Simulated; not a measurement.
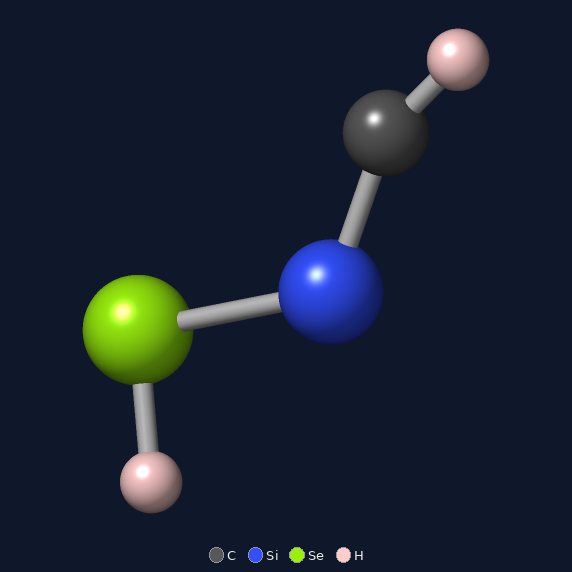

Ball-and-stick drawing of a structure. Every bond is drawn as one stick, whatever its order.

Computed geometry: PBE0-D4/def2-TZVP optimisation. No frequency run is at hand to confirm it as a minimum.

What does the picture show?

It has 5 atoms: 1 carbon, 2 hydrogen, 1 selenium and 1 silicon (CH2SeSi). The point group is Cs. All atoms lie on one plane. Coordination: 1 C bent; 1 Si bent; 1 Se bent.

The parts below concern this one geometry. Atoms keep their numbers from picture to picture.

### Geometry

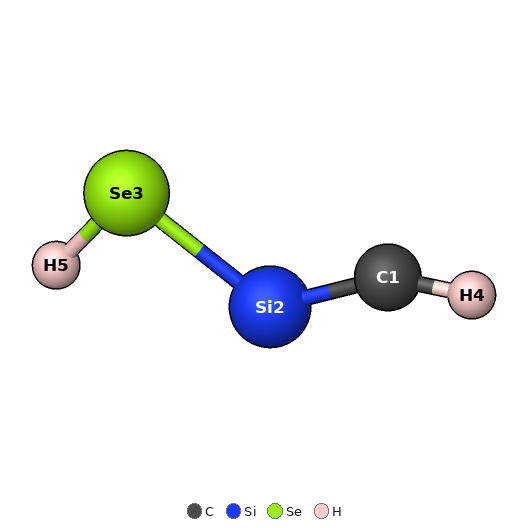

The atoms are numbered. No frequency run is at hand to confirm it as a minimum.

Which atoms are bonded, and how long are the bonds?

| bond | length (Å) |
| --- | --- |
| C1–Si2 | 1.647 |
| C1–H4 | 1.078 |
| Si2–Se3 | 2.251 |
| Se3–H5 | 1.470 |

### Charges

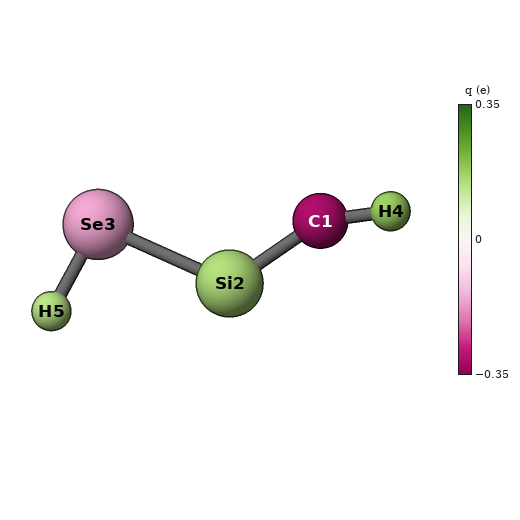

Atoms are coloured by their Mulliken charges. No frequency run is at hand to confirm it as a minimum. Properties computed with RKS PBE0-D4/def2-TZVP.

List the Mulliken charges.

```json
{"atom": "C1", "value (e)": "−0.31"}
{"atom": "Si2", "value (e)": "0.15"}
{"atom": "Se3", "value (e)": "−0.16"}
{"atom": "H4", "value (e)": "0.18"}
{"atom": "H5", "value (e)": "0.14"}
```

### Electronic properties

No frequency run is at hand to confirm it as a minimum. Properties computed with RKS PBE0-D4/def2-TZVPP.

Computed properties:

- HOMO energy (Kohn–Sham orbital): −6.48 eV
- LUMO energy (Kohn–Sham orbital): −3.39 eV
- HOMO–LUMO gap: 3.08 eV

### Dipole moment

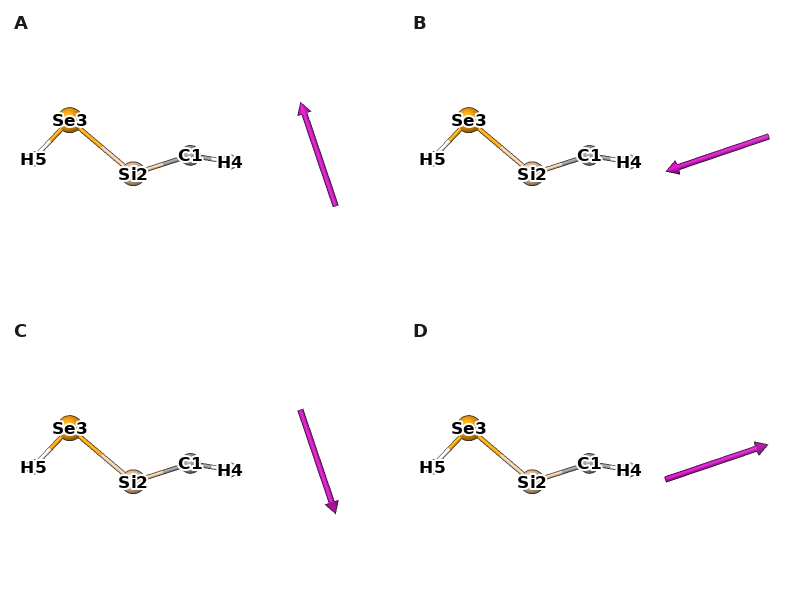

The same molecule four times, each with an arrow. No frequency run is at hand to confirm it as a minimum. Level of theory: RKS PBE0-D4/def2-TZVP.

**Which arrow points along the dipole moment, from the negative to the positive end?**

B. The dipole moment is 1.50 D; it points from the side of H4 to the side of H5 (the outermost atoms at the two ends).

Mulliken values depend strongly on the basis set and can even reverse the polarity of a bond.

Wall time of the runs with 5 atoms in the input: PBE0-D4/def2-TZVPP, 2.6 s; PBE0-D4/def2-TZVP, 20 s. They ran on 2 threads of Arm Neoverse V1. Launch command: `dft run in.yaml --threads 2 --pin off --events-out ev --progress --plain --max-ram 4352MiB`. Each time covers all that its run computed. The hosts were shared with other jobs. The program was a development build.
